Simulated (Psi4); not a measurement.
# C2H5S (SMILES C[CH]S) at UHF/3-21G

What is the energy change on altering one bond length of C2H5S at UHF/3-21G? 

Program for the calculation: Psi4 1.11.

1 further run of the same task is left out (it didn't finish).

## Step 1: The system as given

C2H5S has 8 atoms, charge 0, and is taken as a doublet. As SMILES, `C[CH]S`. Geometry: relaxed at GFN2-xTB. This is one conformer, not always the lowest.

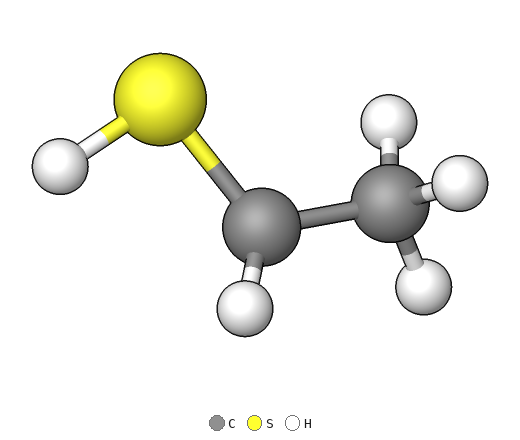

Viewed from a chosen angle; carbon grey, sulfur yellow, hydrogen white.

## Step 2: A single-point energy at UHF/3-21G

Input file job.json:

```json
{
 "schema_name": "qcschema_input",
 "schema_version": 1,
 "molecule": {
  "schema_name": "qcschema_molecule",
  "schema_version": 2,
  "symbols": ["C", "C", "S", "H", "H", "H", "H", "H"],
  "geometry": [-1.01340343, 1.54031576, -0.70758905, 0.00154958, -0.95236528, 0.050399, 2.43946635, -1.05866237, 2.22636194, -2.99428994, 1.36166106, -1.24595313, -0.00472432, 2.33449207, -2.33541803, -0.8576333, 2.88054733, 0.84406507, -0.15303002, -2.53417942, -1.21526397, 2.58208398, -3.57179025, 2.38339818],
  "molecular_charge": 0,
  "molecular_multiplicity": 2,
  "fix_symmetry": "c1"
 },
 "driver": "energy",
 "model": {
  "method": "scf",
  "basis": "3-21G"
 },
 "keywords": {
  "reference": "uhf",
  "puream": true,
  "e_convergence": 1e-09,
  "d_convergence": 1e-08,
  "scf_type": "pk",
  "maxiter": 200,
  "scf_properties": ["LOWDIN_CHARGES", "WIBERG_LOWDIN_INDICES", "MAYER_INDICES"]
 }
}
```

Started as:

```sh
$ psi4 --qcschema job.json -n 1 --memory 1600MB
```

stdout:

```text
[...]
  Running in c1 symmetry.
[...]
  Nuclear repulsion =  100.281530050769661
[...]
  Multiplicity = 2
[...]
  Nalpha       = 17
  Nbeta        = 16
[...]
    Number of basis functions: 41
[...]
   @UHF iter   1:  -473.64935997830071   -4.39646e-01   6.37993e-03 DIIS/ADIIS
[...]
   @UHF iter  15:  -473.71365247122782   -7.38964e-13   6.59980e-09 DIIS
[...]
   @S^2 Observed:                7.639911595E-01
[...]
    Orbital Energies [Eh]
    ---------------------
    Alpha Occupied:
       1A    -91.313851     2A    -11.211286     3A    -11.170856
       4A     -8.916850     5A     -6.591584     6A     -6.589469
       7A     -6.588236     8A     -1.106396     9A     -0.971770
      10A     -0.807963    11A     -0.651010    12A     -0.602352
      13A     -0.555959    14A     -0.521669    15A     -0.477198
      16A     -0.441843    17A     -0.305857
    Alpha Virtual:
      18A      0.185356    19A      0.247522    20A      0.304723
      21A      0.311979    22A      0.344084    23A      0.375192
      24A      0.424465    25A      0.677318    26A      0.715103
[...]
  @UHF Final Energy:  -473.71365247122782
   => Energetics <=
    Nuclear Repulsion Energy =            100.2815300507696605
    One-Electron Energy =                -850.9121697573114034
    Two-Electron Energy =                 276.9169872353139112
    Total Energy =                       -473.7136524712278174
  UHF NO Occupations:
  HONO-2 :   15  A 1.9984266
  HONO-1 :   16  A 1.9969544
[...]
 Multipole Moments:
 ------------------------------------------------------------------------------------
     Multipole            Electronic (a.u.)      Nuclear  (a.u.)        Total (a.u.)
 ------------------------------------------------------------------------------------
 L = 1.  Multiply by 2.5417464519 to convert [e a0] to [Debye]
 Dipole X            :          3.0105645           -3.3076598           -0.2970953
 Dipole Y            :         -1.6268380            1.2947260           -0.3321120
 Dipole Z            :          2.8274091           -3.2704787           -0.4430696
 Magnitude           :                                                    0.6283906
[...]
```

The result, in JSON:

```text
{
 "driver": "energy",
 "model": {
  "method": "scf",
  "basis": "3-21G"
 },
 "success": true,
 "return_result": -473.7136524712278,
 "properties": {
  "calcinfo_nbasis": 41,
  "calcinfo_nmo": 41,
  "calcinfo_nalpha": 17,
  "calcinfo_nbeta": 16,
  "calcinfo_natom": 8,
  "nuclear_repulsion_energy": 100.28153005076966,
  "return_energy": -473.7136524712278,
  "scf_one_electron_energy": -850.9121697573114,
  "scf_two_electron_energy": 276.9169872353139,
  "scf_dipole_moment": [-0.29709534321264197, -0.33211197766652134, -0.4430696212628096],
  "scf_total_energy": -473.7136524712278,
  "scf_iterations": 15
 }
}
```

Wall time 2.3 s (1 thread of Intel Xeon Platinum 8259CL at 2.50GHz (Skylake/Cascade Lake), shared host); peak memory 0.18 GiB.

## Step 3: The distorted shape at the same level

Input file c2h5s.xyz:

```xyz
8
C2H5S
C     -0.596645     1.878997    -0.440919
C     -0.059555     0.559927    -0.039809
S      1.230535     0.503677     1.111661
H     -1.644885     1.784457    -0.725809
H     -0.062875     2.299257    -1.302329
H     -0.514215     2.588217     0.380181
H     -0.141355    -0.277133    -0.709569
H      1.366380    -1.890110     1.261240
```

Input file run.py:

```python
import psi4

psi4.set_memory('1600 MB')
psi4.set_num_threads(1)
psi4.set_output_file('run.log', False)

with open('c2h5s.xyz') as f:
    atoms = ''.join(f.readlines()[2:])
geom = psi4.geometry('0 2\n' + atoms + 'symmetry c1\nno_reorient\nno_com')

options = {'reference': 'uhf', 'puream': True, 'e_convergence': 1e-09, 'd_convergence': 1e-08, 'scf_type': 'pk', 'maxiter': 200}
psi4.set_options(options)

result, w = psi4.energy("hf/3-21G", molecule=geom, return_wfn=True)
psi4.oeprop(w, "DIPOLE", "MULLIKEN_CHARGES", "WIBERG_LOWDIN_INDICES", title="HF")
print(f'hf/3-21G energy: {result:.10f} Eh')
```

Started as:

```sh
$ python run.py
```

run.log:

```text
[...]
  Running in c1 symmetry.
[...]
  Nuclear repulsion =   96.832031483077515
[...]
  Multiplicity = 2
[...]
  Nalpha       = 17
  Nbeta        = 16
[...]
    Number of basis functions: 41
[...]
   @UHF iter   1:  -473.48273339818576   -6.67249e-01   6.78972e-03 ADIIS/DIIS
[...]
   @UHF iter  23:  -473.65174167371009   -2.89901e-12   9.96397e-09 DIIS
[...]
   @S^2 Observed:                1.287564128E+00
[...]
    Orbital Energies [Eh]
    ---------------------
    Alpha Occupied:
       1A    -91.313125     2A    -11.255619     3A    -11.182973
       4A     -8.910228     5A     -6.585153     6A     -6.583094
       7A     -6.571449     8A     -1.102468     9A     -0.939106
      10A     -0.779833    11A     -0.636069    12A     -0.604619
      13A     -0.565075    14A     -0.499323    15A     -0.469381
      16A     -0.405271    17A     -0.324634
    Alpha Virtual:
      18A      0.037842    19A      0.237504    20A      0.289249
      21A      0.302235    22A      0.330862    23A      0.369167
      24A      0.418064    25A      0.651078    26A      0.740253
[...]
  @UHF Final Energy:  -473.65174167371009
   => Energetics <=
    Nuclear Repulsion Energy =             96.8320314830775146
    One-Electron Energy =                -843.9394552611363451
    Two-Electron Energy =                 273.4556821043486821
    Total Energy =                       -473.6517416737100916
  UHF NO Occupations:
  HONO-2 :   15  A 1.9973870
  HONO-1 :   16  A 1.6877103
[...]
 Multipole Moments:
 ------------------------------------------------------------------------------------
     Multipole            Electronic (a.u.)      Nuclear  (a.u.)        Total (a.u.)
 ------------------------------------------------------------------------------------
 L = 1.  Multiply by 2.5417464519 to convert [e a0] to [Debye]
 Dipole X            :        -28.4487749           27.8817940           -0.5669808
 Dipole Y            :        -51.0997345           51.3950024            0.2952679
 Dipole Z            :        -26.7930477           26.0894115           -0.7036362
 Magnitude           :                                                    0.9506599
[...]
  Mulliken Charges: (a.u.)
   Center  Symbol    Alpha    Beta     Spin     Total
       1     C     3.23660  3.39262 -0.15601 -0.62922
       2     C     3.75553  2.76918  0.98635 -0.52472
       3     S     7.48726  8.31601 -0.82875  0.19673
       4     H     0.40128  0.37130  0.02998  0.22741
       5     H     0.40675  0.35521  0.05153  0.23804
       6     H     0.38330  0.37133  0.01198  0.24537
       7     H     0.33389  0.40075 -0.06686  0.26535
       8     H     0.99538  0.02360  0.97178 -0.01897
   Total alpha = 17.00000, Total beta = 16.00000, Total charge =  0.00000
[...]
```

The script printed:

```text
hf/3-21G energy: -473.6517416737 Eh
```

Run time: 2.5 s. Hardware: 1 thread of Intel Xeon Platinum 8259CL at 2.50GHz (Skylake/Cascade Lake), shared host; peak memory 0.18 GiB.

## Step 4: Summary of results

Level: UHF/3-21G.

| quantity | value |
| --- | --- |
| first shape: total energy | -473.71365 Eh |
| first shape: dipole moment | 1.60 D |
| first shape: HOMO energy (highest over α and β) | -8.32 eV |
| first shape: LUMO energy (lowest over α and β) | 4.07 eV |
| first shape: ⟨S²⟩ | 0.764 |
| distorted shape: total energy | -473.65174 Eh |
| distorted shape: dipole moment | 2.42 D |
| distorted shape: HOMO energy (highest over α and β) | -8.83 eV |
| distorted shape: LUMO energy (lowest over α and β) | 1.03 eV |
| distorted shape: ⟨S²⟩ | 1.288 |
| energy change with the S3–H8 bond stretched from 1.335 to 2.402 Å | 1.685 eV |

**Reading.** With the S3–H8 bond stretched from 1.335 to 2.402 Å the energy rises by 1.68 eV (39 kcal/mol). The first shape isn't relaxed at this level, so the change isn't measured from a minimum. ⟨S²⟩ (distorted shape) is 1.29 where a pure doublet has 0.75: the reference is spin-contaminated.
